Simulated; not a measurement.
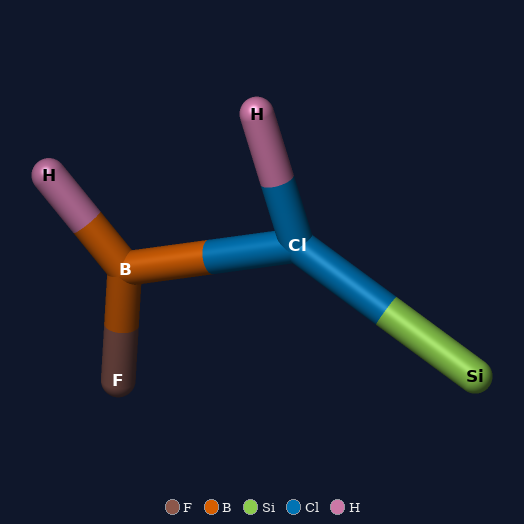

Charge +1, singlet. Computed geometry: PBE0-D4/def2-TZVP optimisation. No frequency run is at hand to confirm it as a minimum. Level of theory: RKS PBE0-D4/def2-TZVPP.

Q: What is the HOMO energy (Kohn–Sham orbital)?

A: −10.35 eV.

Q: Give the HOMO–LUMO gap at this level.

A: 2.14 eV.

Cost: the PBE0-D4/def2-TZVPP run behind this (6 atoms in its input) took 4.7 s on 2 threads of Arm Neoverse N1. The host was shared with other jobs. The program was a development build.
